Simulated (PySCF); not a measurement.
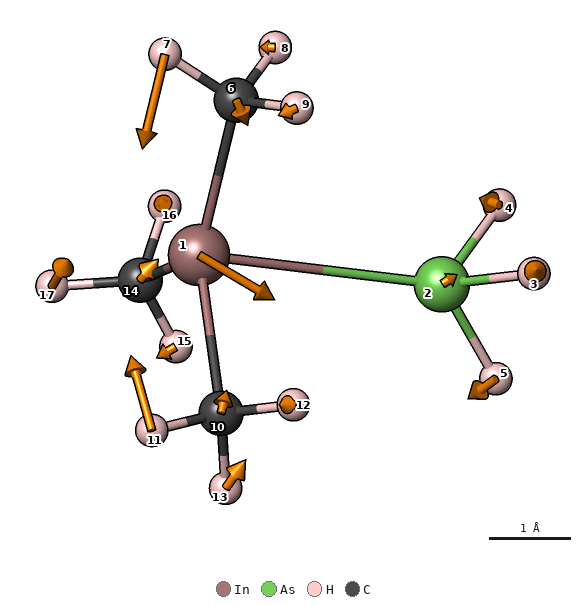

This is a relaxation of C₃H₁₂AsIn. The starting structure is drawn; orange arrows show the displacements, magnified 5 times. The two geometries are superimposed by the best rigid fit.

A ball-and-stick model, seen face on.

The start comes from GFN2-xTB. Its atoms were then displaced at random by about 0.03 Å.

The calculation used PBE0-D3(BJ)/def2-SVP geometry optimisation, gas phase (PySCF). 

**What happened in the run?**

H7 moves most after the best rigid fit: 0.25 Å. Largest moves by element: H 0.25 Å, In 0.22 Å, C 0.08 Å, As 0.05 Å. Near-neighbour distances that change, for instance: In1–As2 3.168 → 3.002 Å, In1–C10 2.333 → 2.183 Å, C14–H15 1.048 → 1.101 Å, As2–H3 1.470 → 1.516 Å. Among the angles between lasting bonds that change: In1–C14–H16 103.7° → 111.7°, H3–As2–H4 87.7° → 95.3°, In1–As2–H5 129.9° → 122.8°. The energy falls by 0.420 eV in 7 geometry steps.

The PBE0-D3(BJ)/def2-SVP geometry optimisation behind this (17 atoms in its input) took 82 s of wall time on one thread of Intel Xeon 6975P-C, with a peak memory of 0.66 GiB. The host was shared with other jobs, which can slow a run.
